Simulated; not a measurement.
## PbO2: single-point calculation

The run: single-point calculation of PbO2 (6 atoms in the cell). Method and program: DFT PBE, scalar-relativistic, plane waves, PAW, no spin polarisation.

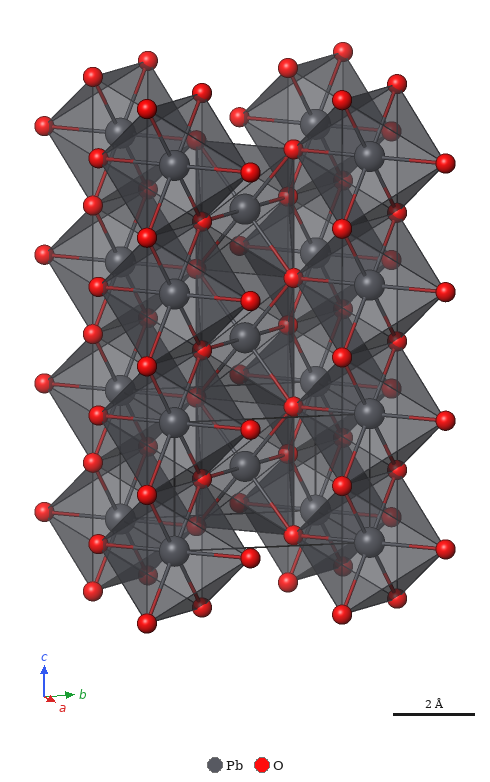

Figure 1. The structure as given in the input (polyhedral view of the cell of the calculation, repeated 1 × 1 × 3, seen slightly off an axis; polyhedra are completed across the faces of the cell). An atom can appear more than once, as a periodic image.

Input:
```yaml
crystal:
  lattice:
    - [5.0567235524, 0.0, 0.0]
    - [0.0, 5.0567235524, 0.0]
    - [0.0, 0.0, 3.2565555144]
  atoms:
    - { symbol: Pb, position: [0.0, 0.0, 0.0] }
    - { symbol: Pb, position: [0.5, 0.5, 0.5] }
    - { symbol: O, position: [0.30496, 0.30496, 0.0] }
    - { symbol: O, position: [0.80496, 0.19504, 0.5] }
    - { symbol: O, position: [0.19504, 0.80496, 0.5] }
    - { symbol: O, position: [0.69504, 0.69504, 0.0] }
basis:
  ecutwfc: 420
  ecutrho_ratio: 4
kpoints:
  mp_grid: { grid: [6, 6, 8] }
hamiltonian:
  xc: pbe
scf:
  occupations: { method: gaussian, width: 0.05 }
output:
  forces: true
  stress: true
  eigenvalues: true
```

Hardware: 4 threads of Arm Neoverse V1, 24 GiB of memory available, shared host.

Launch command:
```bash
dft run input.yaml --threads 4 --pin off --max-ram 8192MiB --backend cpu --events-out ev --progress --plain --runs-dir out
```

The program's output:
```
Engine: dft, aarch64-unknown-linux-gnu
Pseudopotentials: kind: paw
Pseudopotential: Pb, paw, valence charge 14, recommended cutoff 420 eV (normal), Pb.paw
Pseudopotential: O, paw, valence charge 6, recommended cutoff 420 eV (normal), O.paw
Functional definition: PBE
  parameter kappa = 0.804
  parameter beta = 0.06672455060314922
  exchange = pbe_x(kappa = kappa, mu = beta*pi^2/3)
  correlation = pbe_c(beta = beta)
Crystal: 6 atoms, lattice volume = 83.272 Å³
Basis set: ecut = 420 eV, 1623 PW (Γ), exchange–correlation on 72×72×48 points (8 copies of the dense FFT grid, shifted against one another)
Bands: 32, of which v1, the nominal top of the filled ones, is band 26 counted from 1 (25 counted from 0)
Symmetry: 16 space group operations
Space group: P42/mnm (ITA 136), of the structure as read, at distance tolerance 4.4e-5 Å
k-points: 50 of 288
Non-local potential: Pb, projectors of the file, l = 0: 2, l = 1: 2, l = 2: 2, l = 3: 2
Non-local potential: O, projectors of the file, l = 0: 2, l = 1: 2, l = 2: 1
PAW form: soft (Blöchl's): semilocal exchange-correlation on the pseudo side does not see the compensation charge
PAW one-centre angular grid: Pb, 590 points (default); XC on 64 Gauss nodes
PAW one-centre angular grid: O, 110 points (default); XC on 64 Gauss nodes
Initial density: superposition of atomic densities (neutral atoms: chi_scale 0, normalization atom), corrected by the library's trained network
Initial wavefunctions: pseudopotential atomic-orbital guess
Functional: x = pbe(κ = 0.804, μ = 0.2195149727645171), c = pbe(β = 0.06672455060314922)
SCF iter   1: F=—  HF=-26077.202104 eV  |F-HF|=—  |Δ(HF+E_count)|=         —  Δρ=3.06e-3  dr2=4.51e-3  ethr=1.77e-3  ⟨swp⟩=6.7  Hψ=7550  notcnv=0  defer=4
preconditioner: auto → Resta (q_TF=auto, 2.522 Å⁻¹)  ε∞=4.1  [insulator: Δε(μ)=0.101 eV  Ē_g=16.563 eV  σ=0.050 eV  W_gap=0.83  n_scr=22 (ndim 8)  ℏωp=29.3 eV  f_vac=0.064  D(μ)=0.09/eV (n_scr^D=0)  ε∞_Penn≈4.1]
SCF iter   2: F=—  HF=-26077.202468 eV  |F-HF|=—  |Δ(HF+E_count)|=   3.64e-4  Δρ=1.40e-3  dr2=7.53e-4  ethr=8.68e-6  ⟨swp⟩=2.3  Hψ=3372  notcnv=0  defer=43
SCF iter   3: F=—  HF=-26077.202765 eV  |F-HF|=—  |Δ(HF+E_count)|=   2.98e-4  Δρ=6.32e-4  dr2=2.45e-4  ethr=1.45e-6  ⟨swp⟩=2.5  Hψ=2158  notcnv=0  defer=13
automatic band count: iteration 3 solves 31 bands in place of 32: the levels show a gap, and the empty bands left out lie too high to hold charge; the band table lists the bands solved (type scf.n_extra_bands for more)
SCF iter   4: F=—  HF=-26077.202916 eV  |F-HF|=—  |Δ(HF+E_count)|=   1.51e-4  Δρ=1.03e-4  dr2=1.03e-5  ethr=4.72e-7  ⟨swp⟩=2.1  Hψ=2359  notcnv=0  defer=13
SCF iter   5: F=—  HF=-26077.202759 eV  |F-HF|=—  |Δ(HF+E_count)|=   1.57e-4  Δρ=2.42e-5  dr2=5.17e-7  ethr=1.98e-8  ⟨swp⟩=2.5  Hψ=2830  notcnv=0  defer=13
SCF iter   6: F=-26077.202759 eV  HF=-26077.202759 eV  |F-HF|=1.93e-8  |Δ(HF+E_count)|=   6.14e-7  Δρ=4.89e-6  dr2=2.65e-8  ethr=1.92e-10  ⟨swp⟩=10.0  Hψ=8181  notcnv=0
SCF 1 converged in 6 iterations: F = -26077.202759 eV  dr2 = 2.65e-8
  greatest PAW one-centre occupation: 0.988 electrons in one spin orbital (limit 2), on the Pb atom at site 0 (counted from 0), in its partial waves of l = 2
SCF converged after 6 iterations
Free energy (F): -26077.202759 eV
Harris-Foulkes:  -26077.202759 eV  (|F-HF|=1.93e-8)
Internal energy: -26077.202640 eV  (E = F + TS)
E sigma→0 (E₀):  -26077.202700 eV
Entropy (-TS):   -0.000119 eV (-0.020 meV/atom)
Fermi energy:    8.229274 eV
--- Per-component energies (eV) ---
  E_band       = -74.160310
  E_kinetic    = 1286.133395
  E_local      = -3439.364403  (includes V_loc(G=0)·N_el)
  E_nonlocal   = 905.139726
  E_hartree    = 1329.286669
  E_xc         = -727.418524
  E_vxc        = -631.297118  (∫ρ·V_xc dr)
  E_paw        = -21469.872493  (= ΣΔE_a)
  E_vpaw       = -853.355581  (= ΣTr[D̂ρ^β])
  E_aug_tail   = 0.009748  (compensation charges beyond the density's cutoff)
  E_ewald      = -3961.116758
  E_smearing   = -0.000119  (= −TS)
  E_closure    = 0.000000  (closes the sum)
  Σ components = -26077.202759   (vs F -26077.202759, Δ=0.00e0)
--- Forces (eV/Å), atoms counted from 1 ---
  atom   1  Pb     0.00000000    -0.00000000     0.00000000
  atom   2  Pb     0.00000000     0.00000000     0.00000000
  atom   3  O      0.02498557     0.02498557     0.00000000
  atom   4  O      0.02498557    -0.02498557     0.00000000
  atom   5  O     -0.02498557     0.02498557     0.00000000
  atom   6  O     -0.02498557    -0.02498557     0.00000000
  max |Σ_I F_I| component: 3.47e-18 eV/Å
--- Stress (GPa, compression-positive) ---
        7.590400       0.000000       0.000000
        0.000000       7.590400       0.000000
        0.000000       0.000000      17.025841
  P = ⅓ Tr σ = 10.7355 GPa (107.355 kbar)
--- Band table (eV; the first three rows and the last of 50) ---
  k-point 0: bands = ["-10.2615", "-10.1310", "-8.4782", "-8.4782", "-7.4312", "-7.2044", "-7.1266", "-7.1266", "-6.9283", "-6.8541", "-6.7743", "-6.7627", "-6.7627", "-4.7229", "-0.0311", "4.6264", "4.6264", "5.1044", "6.0424", "6.1395", "6.5115", "7.5120", "7.5120", "7.7167", "7.7167", "7.9400", "8.2702", "13.0215", "14.4672", "14.4672", "17.8314"]
  k-point 1: bands = ["-10.1215", "-10.0284", "-8.8267", "-8.8267", "-7.3882", "-7.1463", "-6.9159", "-6.8493", "-6.8460", "-6.8460", "-6.7737", "-6.6308", "-6.6308", "-4.8320", "-0.0861", "4.7689", "4.7689", "4.8897", "5.0098", "6.1107", "6.6891", "7.0948", "7.0948", "7.6523", "7.6523", "8.1695", "8.8104", "13.1201", "15.0607", "15.0607", "17.1511"]
  k-point 2: bands = ["-9.7620", "-9.7615", "-9.3397", "-9.3397", "-7.2627", "-7.0014", "-6.8923", "-6.8923", "-6.8833", "-6.8240", "-6.7747", "-5.8984", "-5.8984", "-5.1841", "-0.1298", "3.3270", "4.8582", "5.0757", "5.0757", "6.1945", "6.1945", "6.2777", "6.3117", "7.6082", "7.6082", "7.8882", "10.1639", "13.1485", "16.3504", "16.3504", "16.4143"]
  k-point 49: bands = ["-9.8485", "-9.8485", "-9.2363", "-9.2363", "-6.9957", "-6.9957", "-6.7966", "-6.7966", "-6.7382", "-6.7382", "-6.4167", "-6.4167", "-5.0400", "-5.0400", "0.3263", "0.3263", "4.1409", "4.1409", "6.1519", "6.1519", "6.2156", "6.2156", "7.5015", "7.5015", "7.5736", "7.5736", "11.1021", "11.1021", "16.6934", "16.6934", "17.9024"]
```

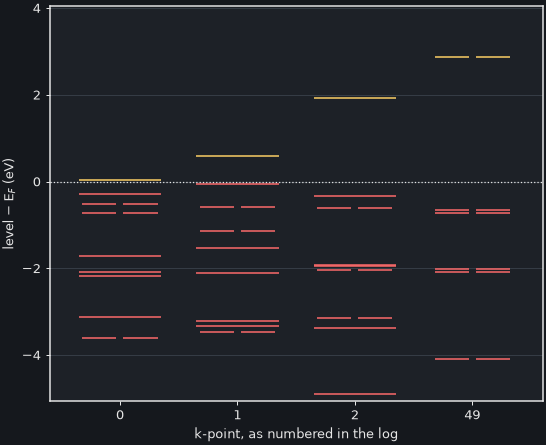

Figure 2. Kohn–Sham levels near the Fermi level (dotted) at the few k-points that the log prints; levels within 0.02 eV of each other stand side by side. Among these points the highest filled and lowest empty levels are 0.10 eV apart, which is the gap on the mesh.

Summary:

| quantity | value |
| --- | --- |
| outcome | converged |
| space group (tolerance 0.01 Å) | P4₂/mnm (136) |
| electrons treated | 52 |
| free energy | −26077.2028 eV |
| Fermi energy | 8.229 eV |
| gap on the k-point mesh | 0.10 eV |
| pressure | 10.74 GPa |
| largest force (length of the vector) | 0.035 eV/Å |
| wall time | 2.2 s (CPU time 8.1 s) |
| peak memory | 0.43 GiB |

Spin–orbit coupling is left out, which matters for Pb.
